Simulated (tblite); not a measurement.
**Run report: C₅H₅NO₂, molecular dynamics**

- system: C₅H₅NO₂ (1-cyanocyclopropanecarboxylic acid), SMILES N#CC1(C(=O)O)CC1
- method: GFN2-xTB Langevin dynamics, gas phase (tblite 0.8.0)

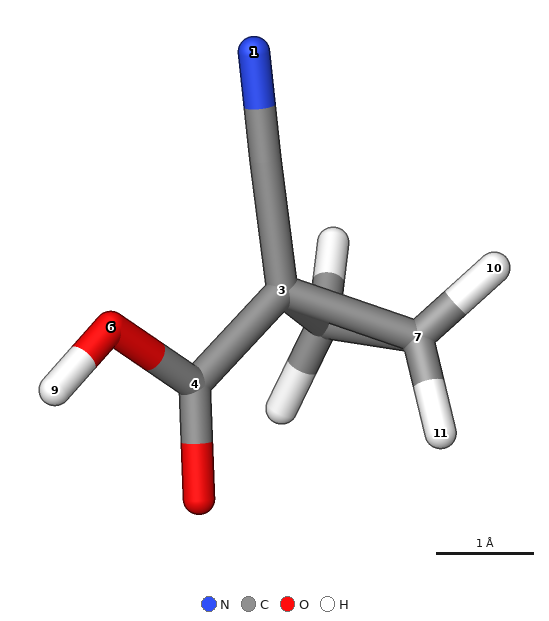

Figure 1. The starting structure (stick view, seen at a tilt; atoms are numbered from 1 in the order of the input).

The input
```
{"job": {"dt": 1.5, "steps": 8000, "equilibration": 400, "friction": 0.005, "h_mass": 4.0, "temperature": 200, "xc": "GFN2-xTB", "basis": "xTB", "kind": "md"}, "charge": 0, "multiplicity": 1}
N      0.075308     2.822493     0.234754
C      0.038123     1.683280     0.138642
C     -0.042930     0.266091     0.030464
C      1.169292    -0.432624    -0.493409
O      1.241361    -1.620566    -0.661278
O      2.168890     0.412026    -0.752812
C     -1.391569    -0.351435    -0.312425
C     -0.869137    -0.485705     1.065746
H      2.944261    -0.065466    -1.088773
H     -2.205796     0.331362    -0.502983
H     -1.358970    -1.216305    -0.958040
H     -0.475942    -1.443333     1.372713
H     -1.310445     0.102125     1.856489
```

The first line tells a small driver script what to run in tblite; the rest is the geometry in Å.

Command:
```bash
OMP_NUM_THREADS=1 python <driver script> task.json out
```

What the program printed
```
t/fs     T/K   E - E0/eV
     0.0    283.0     0.0000
   525.0    243.5     0.2539
  1050.0    190.0     0.3510
  1575.0    188.2     0.2411
  2100.0    188.2     0.2413
  2625.0    272.9     0.1953
  3150.0    200.9     0.2599
  3675.0    177.6     0.2939
  4200.0    186.6     0.3623
  4725.0    140.4     0.3099
  5250.0    276.8     0.3646
  5775.0    154.0     0.4316
  6300.0    193.8     0.1782
  6825.0    209.9     0.2471
  7350.0    170.6     0.2394
  7875.0    205.7     0.3976
  8400.0    176.4     0.2013
  8925.0    120.8     0.4313
  9450.0    267.5     0.1667
  9975.0    207.6     0.2751
 10500.0    311.0     0.2955
 11025.0    186.7     0.2450
 11550.0    179.4     0.2975
 12075.0    285.9     0.3814
 12600.0    229.2     0.4185
```

Trajectory as extended XYZ (Å, eV, eV/Å), 17 of the 25 frames kept, from step=0 to step=8400
```
13
Properties=species:S:1:pos:R:3:forces:R:3 step=0 time_fs=0.0 energy=-660.06297 temperature=283.0
N     0.0753    2.8225    0.2348   -0.0010   0.0000   0.0010
C     0.0381    1.6833    0.1386    0.0000  -0.0010   0.0010
C    -0.0429    0.2661    0.0305    0.0000   0.0000   0.0010
C     1.1693   -0.4326   -0.4934   -0.0010   0.0000   0.0010
O     1.2414   -1.6206   -0.6613    0.0000   0.0000   0.0020
O     2.1689    0.4120   -0.7528   -0.0010  -0.0020  -0.0010
C    -1.3916   -0.3514   -0.3124    0.0010   0.0010  -0.0010
C    -0.8691   -0.4857    1.0657    0.0000   0.0010   0.0000
H     2.9443   -0.0655   -1.0888    0.0000   0.0000  -0.0030
H    -2.2058    0.3314   -0.5030    0.0000   0.0010  -0.0010
H    -1.3590   -1.2163   -0.9580    0.0020   0.0000   0.0000
H    -0.4759   -1.4433    1.3727    0.0000   0.0000  -0.0010
H    -1.3104    0.1021    1.8565    0.0000  -0.0010   0.0010
13
Properties=species:S:1:pos:R:3:forces:R:3 step=700 time_fs=1050.0 energy=-659.71197 temperature=190.0
N    -1.4100    2.5899    0.5978    0.0660  -0.1550  -0.7980
C    -1.1115    2.0137   -0.3541   -0.2450   0.9660   2.6200
C    -0.7043    1.1851   -1.3772    1.7240  -1.2680  -0.9140
C     0.7472    1.3480   -1.8802   -0.0760  -1.0760  -0.7760
O     1.3265    0.5076   -2.5441   -0.7610   0.9960   0.8190
O     1.2479    2.5299   -1.5614   -0.3160   0.3700   0.2700
C    -1.7458    0.9133   -2.3836   -1.6270  -0.4540  -1.7470
C    -1.3446   -0.2191   -1.5112    0.0370   0.5570  -0.1980
H     2.1160    2.7510   -1.9327    0.0440  -0.3870  -0.0550
H    -2.7677    1.3513   -2.2824    1.0910  -0.2020  -0.0760
H    -1.3847    0.8014   -3.4179   -0.4250   0.3160   0.4220
H    -0.8121   -0.9910   -2.0319    0.6480  -0.0370   0.1350
H    -1.9793   -0.6315   -0.7499   -0.1600   0.3770   0.2970
13
Properties=species:S:1:pos:R:3:forces:R:3 step=1050 time_fs=1575.0 energy=-659.82185 temperature=188.2
N    -3.0736    3.6326   -0.2857    0.0110   0.0780   0.2730
C    -2.3940    2.8236   -0.7221    0.0170   0.0620  -0.4920
C    -1.6559    1.8210   -1.4167    0.1220   0.6530   0.1350
C    -0.2380    2.1476   -1.8493    0.4260  -1.8200  -0.0150
O     0.4748    1.2411   -2.2667   -0.6470   1.7610   0.2850
O     0.1224    3.4118   -1.6530   -0.6170  -0.2470  -0.1430
C    -2.4940    0.9174   -2.3408   -0.3990   0.9310   1.0280
C    -1.9217    0.3924   -1.0689   -0.7830  -0.7720  -0.5410
H     0.9778    3.6402   -2.0293    0.3730  -0.1640  -0.0400
H    -3.5456    1.2219   -2.4201    0.4650  -0.4110   0.1600
H    -2.0462    0.6253   -3.2380    0.5450  -0.2540  -1.1530
H    -1.0770   -0.2515   -1.1845    0.3880  -0.2890   0.0010
H    -2.6371    0.0400   -0.3467    0.1000   0.4710   0.5010
13
Properties=species:S:1:pos:R:3:forces:R:3 step=1400 time_fs=2100.0 energy=-659.82168 temperature=188.2
N    -3.3474    4.0171   -1.7635    0.8080  -0.7560   0.4130
C    -2.6613    3.1411   -1.4625   -0.4680   0.1560  -0.5070
C    -1.9518    1.9184   -1.1659   -1.2830   0.1940  -0.1090
C    -0.4749    1.9508   -1.2144   -0.4410   1.7020  -0.3270
O     0.2625    1.0263   -1.3069    0.5870  -0.5280   0.1520
O    -0.1216    3.2644   -1.2230    0.3420  -0.5240   0.1030
C    -2.6792    0.6052   -1.5378    1.5300  -0.4040  -0.8160
C    -2.6502    1.0588   -0.1409   -0.2590  -0.8090   1.3830
H     0.8357    3.4203   -1.2702   -0.0290  -0.1930  -0.0230
H    -3.5312    0.6697   -2.1994   -0.0390   0.0240   0.3050
H    -1.9274   -0.1904   -1.8250   -1.0710   0.8320   0.3350
H    -1.9728    0.4865    0.5210   -0.5090   0.4320  -0.2940
H    -3.5696    1.4104    0.3775    0.8320  -0.1250  -0.6140
13
Properties=species:S:1:pos:R:3:forces:R:3 step=2100 time_fs=3150.0 energy=-659.80312 temperature=200.9
N    -2.9279    2.6762    0.6167   -1.2750   1.6340   1.2650
C    -2.2069    2.0005    0.0758    1.1030  -2.4190  -1.1520
C    -1.5024    1.0231   -0.7120   -0.1970   0.6900  -0.1270
C    -0.4115    1.6270   -1.4736    1.4990  -1.0600  -1.7600
O     0.3599    0.9877   -2.1779   -0.6470   0.4990   0.7450
O    -0.3480    2.9382   -1.4063    0.5010   1.0010  -0.0790
C    -2.3480   -0.0078   -1.4611   -0.7180   0.3020   0.5690
C    -1.3732   -0.4590   -0.4603   -0.6250   0.3320   1.0850
H     0.4113    3.2617   -1.9480   -0.4880  -0.1430   0.3210
H    -3.4107    0.0465   -1.2184    0.3010  -0.2540   0.0950
H    -2.1794   -0.1637   -2.4903    0.3930  -0.0720  -0.8560
H    -0.4504   -0.9273   -0.7014    0.4370  -0.1160  -0.5100
H    -1.7376   -0.7379    0.5051   -0.2850  -0.3930   0.4040
13
Properties=species:S:1:pos:R:3:forces:R:3 step=2800 time_fs=4200.0 energy=-659.70065 temperature=186.6
N    -2.8481    1.4355    1.0716   -0.1520  -0.0350  -0.0830
C    -1.8088    1.1635    0.6793    0.3830   0.1240   0.5980
C    -0.5015    0.8403    0.2397    1.3770  -0.2980  -1.7390
C     0.2074    1.9555   -0.5972   -2.1270  -1.7990   2.3440
O     1.2543    1.8662   -1.1089    2.4640  -0.5440  -1.2380
O    -0.5361    3.0127   -0.5885   -1.1690   1.2920  -0.0090
C    -0.3881   -0.5724   -0.3953   -1.2360   0.0420   1.6740
C     0.3686   -0.2660    0.8521   -1.2600   0.1060   0.3900
H    -0.1342    3.7123   -1.1130    0.1210   0.4650  -0.2110
H    -1.3145   -1.1809   -0.3639    0.8080   0.4070  -0.0590
H     0.2059   -0.6380   -1.2544    0.4560  -0.1550  -1.0820
H     1.4265   -0.2787    0.7705    0.6520   0.6310  -0.2360
H     0.0735   -0.5818    1.8507   -0.3170  -0.2360  -0.3500
13
Properties=species:S:1:pos:R:3:forces:R:3 step=3150 time_fs=4725.0 energy=-659.75312 temperature=140.4
N    -3.1103    0.9875    0.6223   -0.0860  -0.1840   0.0140
C    -1.9917    1.0227    0.3885    0.4340   0.4550  -0.1990
C    -0.5831    1.1789    0.1303   -1.4910  -2.2350   1.4530
C    -0.1738    2.3483   -0.6350    0.9960  -0.8320   0.5240
O     0.9829    2.5476   -0.8477    1.3180   0.6520  -0.5490
O    -1.1583    3.0854   -1.0249   -2.0850  -0.3920   0.4280
C     0.2099   -0.1242   -0.0084    0.7930   0.4760  -0.0300
C     0.2997    0.6007    1.2792   -0.3500   0.8040   0.0310
H    -0.9105    3.8031   -1.5652    0.6510   1.4840  -1.0260
H    -0.2112   -1.1163   -0.0637   -0.4060   0.2730  -0.0240
H     1.0619    0.0266   -0.6627    0.0170  -0.2100  -0.0220
H     1.1863    1.2479    1.4461   -0.6940  -0.8050   0.2130
H    -0.2906    0.2142    2.1488    0.9030   0.5160  -0.8120
13
Properties=species:S:1:pos:R:3:forces:R:3 step=3500 time_fs=5250.0 energy=-659.69833 temperature=276.8
N    -2.7391   -0.6013    0.3247   -0.0840   0.0520  -0.0250
C    -1.8651    0.0461   -0.0315   -0.3150  -0.5890   0.2510
C    -0.7474    0.8132   -0.4162    0.5360  -0.4900  -0.6280
C    -1.0106    1.7314   -1.5755    1.0940   0.7730   0.2530
O    -0.2752    2.6576   -1.8292   -0.4000  -0.2130  -0.1010
O    -2.0478    1.3744   -2.3142   -0.2280  -0.8920   0.8680
C     0.6468    0.0782   -0.5125   -1.1530   1.6280   0.9390
C     0.2921    1.0579    0.6318    0.3240  -1.6720   0.0100
H    -2.1904    1.9166   -3.0786    0.0240   0.7050  -0.7170
H     0.6412   -1.0019   -0.4032    0.1410   0.4270   0.0280
H     1.2908    0.5648   -1.2695   -0.3750  -0.7890   0.5360
H     0.8534    1.9370    0.5773    0.4830   1.3690  -0.2050
H     0.1174    0.7923    1.7011   -0.0470  -0.3100  -1.2090
13
Properties=species:S:1:pos:R:3:forces:R:3 step=4200 time_fs=6300.0 energy=-659.88480 temperature=193.8
N    -2.4564   -1.9731   -1.3786   -1.6850  -1.9960   0.1200
C    -1.7539   -1.0956   -1.4281    1.5110   2.0620  -0.2200
C    -0.7949   -0.0508   -1.4669    0.3890   0.2870   0.5660
C    -1.1046    1.3128   -1.9772   -1.4430  -1.5890  -1.0400
O    -0.3673    2.2348   -1.9157    0.6630   1.2890   0.2370
O    -2.2745    1.3147   -2.6499    0.1260   0.7970   0.3460
C     0.6565   -0.4304   -1.7074   -0.2800   0.1070   0.3250
C     0.2392    0.0275   -0.3458    0.2970   0.1110  -0.3580
H    -2.4769    2.2333   -2.9253   -0.0080  -0.4120  -0.0750
H     0.8282   -1.4704   -1.8543    0.1600  -0.6120   0.0180
H     1.1923    0.1829   -2.4092    0.2010   0.3180   0.2180
H     0.4844    1.0593   -0.0656   -0.0040  -0.6220   0.0390
H     0.1776   -0.7097    0.4499    0.0720   0.2600  -0.1750
13
Properties=species:S:1:pos:R:3:forces:R:3 step=4900 time_fs=7350.0 energy=-659.82361 temperature=170.6
N    -2.6381   -1.5286   -0.0102   -1.1760  -1.2150   0.1290
C    -1.8694   -0.7117   -0.1525    1.4000   1.4730   0.0150
C    -0.8359    0.2869   -0.2716   -2.1070   0.1680   0.2530
C    -1.3153    1.6315   -0.6882   -0.5390   0.7150  -0.1390
O    -0.5675    2.5194   -1.0174   -0.3600  -0.1810   0.2360
O    -2.6798    1.7816   -0.7044    1.4530  -0.7340   0.4350
C     0.4582   -0.1598   -0.8118    1.2900   0.9360  -0.5250
C     0.3719    0.1355    0.6276    0.1080   0.2060   0.6990
H    -2.8848    2.7102   -0.8105   -0.1830   0.4570  -0.2900
H     0.4368   -1.1748   -1.0663    0.5130  -1.1690  -0.5900
H     0.9825    0.5438   -1.4645   -0.1690  -0.3990   0.1790
H     0.8009    1.0021    1.1263   -0.0830   0.0100  -0.5990
H     0.3599   -0.7095    1.2903   -0.1480  -0.2670   0.1970
13
Properties=species:S:1:pos:R:3:forces:R:3 step=5250 time_fs=7875.0 energy=-659.66537 temperature=205.7
N    -3.0895    0.2665    1.4758   -0.4140   0.1500   0.7020
C    -2.0418    0.6262    1.1916   -0.7780  -0.2510  -0.8230
C    -0.8457    0.8050    0.4892    1.7250   0.0230   0.0230
C    -0.6613    1.9230   -0.5079    1.8740  -1.7140  -0.2720
O     0.3732    1.9412   -1.1766   -1.9920   0.6630   0.7880
O    -1.6594    2.7760   -0.5264    0.6280   0.9830  -0.9760
C    -0.0562   -0.5312    0.3024   -0.4400   0.8900  -0.0470
C     0.4388    0.4722    1.2616   -0.3790  -0.3150   2.1260
H    -1.4049    3.4873   -1.1722   -0.5240  -0.4030   0.5130
H    -0.5918   -1.3852    0.6960    0.2240  -0.0470  -0.1720
H     0.4398   -0.6408   -0.6483    0.0080  -0.0470   0.0190
H     1.3382    1.0655    1.1310   -0.2830  -0.1950  -0.3760
H     0.2499    0.2515    2.3684    0.3500   0.2630  -1.5050
13
Properties=species:S:1:pos:R:3:forces:R:3 step=5600 time_fs=8400.0 energy=-659.86167 temperature=176.4
N    -3.3784    0.9597    1.5789   -0.0340   0.2360   0.0910
C    -2.4429    1.0614    0.9285   -0.1440  -0.7220  -0.2160
C    -1.2669    1.0218    0.1275    0.3130   1.0140   1.2090
C    -1.1773    2.0762   -0.9177   -0.2480  -0.6800  -0.1560
O    -0.1742    2.3182   -1.5300   -0.0770   0.3540  -0.1210
O    -2.3911    2.5812   -1.1767    0.4060  -0.2490   0.3140
C    -0.4919   -0.2312   -0.0962   -0.0640  -1.1230  -0.1620
C     0.0335    0.7020    0.9226   -0.5450   0.3880  -0.7200
H    -2.3379    3.1031   -1.9721   -0.1200   0.6550  -0.5690
H    -0.9828   -1.1893    0.1374    0.3740   0.5940   0.2480
H     0.0077   -0.2689   -1.0526    0.1850   0.0340  -0.0330
H     0.8621    1.3507    0.7198    0.3320   0.0020  -0.5090
H    -0.0510    0.5541    1.9690   -0.3770  -0.5030   0.6240
13
Properties=species:S:1:pos:R:3:forces:R:3 step=6300 time_fs=9450.0 energy=-659.89623 temperature=267.5
N    -3.3911    1.1802    0.1256   -0.4360   0.0010   0.4440
C    -2.4394    1.0055   -0.4773   -0.6850  -0.0840  -0.4830
C    -1.2798    0.8838   -1.2520    1.2320  -0.0760  -0.5630
C    -1.2958    0.7427   -2.7419   -0.5870   0.4760  -0.0880
O    -0.3364    0.8289   -3.4568    0.5330  -0.1510   0.2330
O    -2.5170    0.5897   -3.2573   -0.2070  -0.2250   0.3620
C    -0.0870    0.2287   -0.5747   -0.2390   0.1440   0.9990
C    -0.1392    1.7225   -0.6612    0.2460  -0.4250  -0.3570
H    -2.4362    0.4781   -4.2147   -0.1190   0.0490  -0.1720
H    -0.2580   -0.2996    0.3814    0.0410   0.5390  -0.5670
H     0.5815   -0.3015   -1.2186    0.2820  -0.0420  -0.2850
H     0.5512    2.2207   -1.3636   -0.5790  -0.2770   0.5440
H    -0.4884    2.2739    0.2044    0.5170   0.0700  -0.0670
13
Properties=species:S:1:pos:R:3:forces:R:3 step=7000 time_fs=10500.0 energy=-659.76752 temperature=311.0
N    -2.7236    1.9886   -0.0157   -0.7270  -0.4510   0.6780
C    -1.9895    2.2392   -0.8455    0.6130   1.0170  -0.6890
C    -1.0318    2.7221   -1.7952   -0.5400  -1.5310   0.5810
C    -0.3463    1.6112   -2.5115   -1.5250  -0.3500   0.8440
O     0.6574    1.7327   -3.1213    1.4290   0.0220  -1.1920
O    -0.9526    0.4320   -2.2889   -0.1150   0.6380  -0.0450
C    -0.0511    3.7613   -1.3794   -0.2170   1.2560   1.8990
C    -1.0552    4.1078   -2.3653   -1.5780   0.5440  -1.6540
H    -0.4680   -0.2356   -2.7679    0.2730  -0.7360  -0.2470
H    -0.1007    4.1562   -0.3595   -0.1270  -0.0620  -0.3970
H     0.9176    3.5853   -1.7163    1.4870  -0.1100  -0.4680
H    -0.8049    4.1283   -3.4271    0.3120   0.1250   0.2660
H    -1.9546    4.7286   -2.2038    0.7140  -0.3640   0.4240
13
Properties=species:S:1:pos:R:3:forces:R:3 step=7350 time_fs=11025.0 energy=-659.81797 temperature=186.7
N    -2.0196    1.2998    0.1484    0.0220   0.0280  -0.5180
C    -1.6758    1.8825   -0.7793    0.1100   0.2570   0.5890
C    -1.1589    2.7532   -1.7749   -0.0200   0.5590  -1.5850
C    -0.7274    2.1001   -3.1075   -0.6960   0.0260   1.4580
O     0.1352    2.5428   -3.8126   -0.3800  -0.3900  -0.0330
O    -1.4176    0.9468   -3.2885    0.9600   0.7810   0.0070
C    -0.3605    3.9944   -1.3822   -0.3560  -0.6670   0.2230
C    -1.7334    4.1982   -1.8972    0.4460  -0.9740   0.2960
H    -0.9486    0.4321   -3.9549   -0.2090  -0.2400  -0.3830
H    -0.1521    4.0218   -0.3315   -0.1410   0.4200   0.3820
H     0.4922    4.2277   -1.9785    0.2460   0.0800  -0.4660
H    -1.9292    4.5568   -2.8804    0.3340   0.1520  -0.5990
H    -2.5233    4.4774   -1.2409   -0.3170  -0.0310   0.6290
13
Properties=species:S:1:pos:R:3:forces:R:3 step=7700 time_fs=11550.0 energy=-659.76549 temperature=179.4
N    -3.6579    1.0717   -0.7073    0.9220   0.3660  -0.1850
C    -2.7637    1.7039   -1.0663   -1.2210  -0.6200   0.1420
C    -1.8218    2.6248   -1.5810    0.3790   0.3550   0.5110
C    -1.4716    2.4660   -3.0199    0.4130  -1.3680   0.0800
O    -1.3463    3.3226   -3.8238   -0.0220   1.7650  -0.7880
O    -1.2559    1.1928   -3.3582   -0.2840  -0.9100   0.4630
C    -0.7868    3.2109   -0.6056   -1.6610  -0.6590   1.3570
C    -1.9350    4.0413   -1.0569   -0.7380   0.1470   0.3190
H    -1.1377    1.0323   -4.3106    0.0670   0.3490   0.1460
H    -0.7810    2.8105    0.4506   -0.2230   0.4230  -1.2750
H     0.1759    3.3622   -0.9634    1.3330   0.4260  -0.6790
H    -1.8730    4.8437   -1.7675    0.6200   0.0360  -0.3340
H    -2.7911    4.2521   -0.4127    0.4160  -0.3110   0.2430
13
Properties=species:S:1:pos:R:3:forces:R:3 step=8400 time_fs=12600.0 energy=-659.64446 temperature=229.2
N    -4.3998    0.2043   -2.8363    2.3670   2.3330   0.6660
C    -3.6065    1.0450   -2.6374   -1.5670  -2.1170  -0.8740
C    -2.7740    2.1870   -2.4291   -1.8800   1.6300   0.6630
C    -1.3129    2.2964   -2.4820    0.6880  -0.8610  -0.3850
O    -0.6741    3.2586   -2.1724   -0.0680   0.8800   0.5590
O    -0.6783    1.2275   -2.9900    0.1940  -0.6050   0.4360
C    -3.5135    3.2096   -1.4548   -0.8050  -1.4920  -1.6080
C    -3.4645    3.5302   -2.8866    0.6710  -0.7510   0.1060
H     0.2866    1.2856   -2.7878   -0.6690   0.1000  -0.4160
H    -4.4958    2.9067   -1.0986    0.3190  -0.2200   0.1060
H    -2.9327    3.7049   -0.7612    1.1500   0.9140   1.0520
H    -2.7990    4.2960   -3.2482    0.0800   0.0140  -0.0120
H    -4.3389    3.3536   -3.4687   -0.4800   0.1760  -0.2940
```

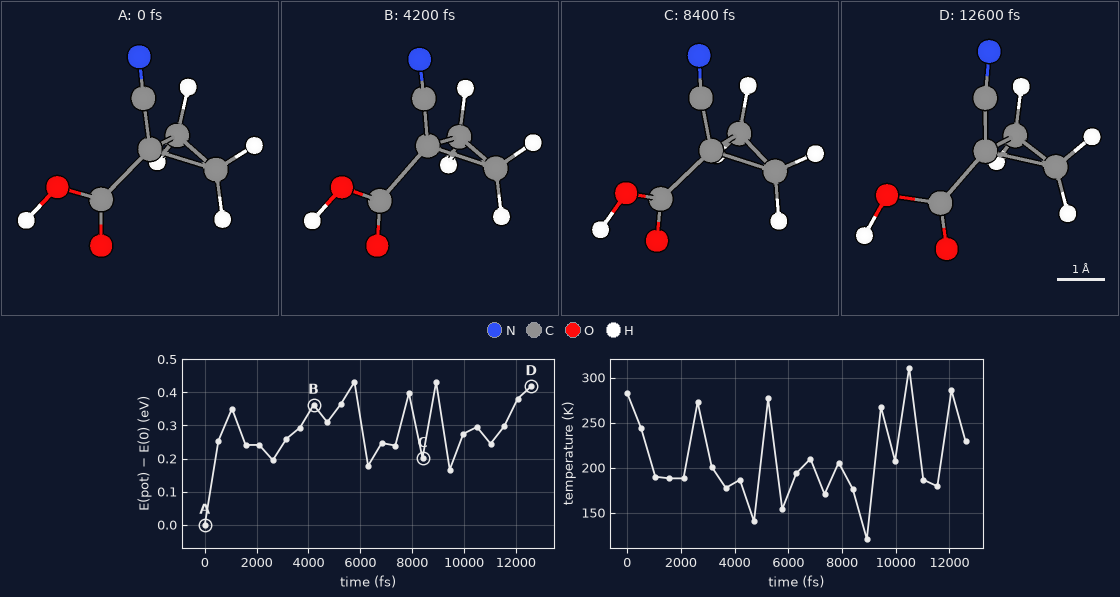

Figure 2. Frames of the molecular dynamics (ball-and-stick, seen at a tilt) above the curves, on which the letters mark them. The trajectory kept here has 25 frames over 12600 fs. The temperature starts at 283 K, ranges from 121 to 311 K and averages 211 K over the second half. The potential energy ends 0.419 eV above its first value. After an unweighted best fit of the last frame on the first, the root-mean-square displacement is 0.18 Å, and N1 has moved furthest (0.42 Å).

Key numbers

```tsv
quantity	value
outcome	finished
mean temperature over the second half	211 K
trajectory	25 frames kept, 12600 fs
hardware	1 CPU thread, shared host
wall time	35 s
peak memory	0.49 GiB
```

Hardware: one thread of AMD EPYC 9B14. The machine was shared with other jobs.
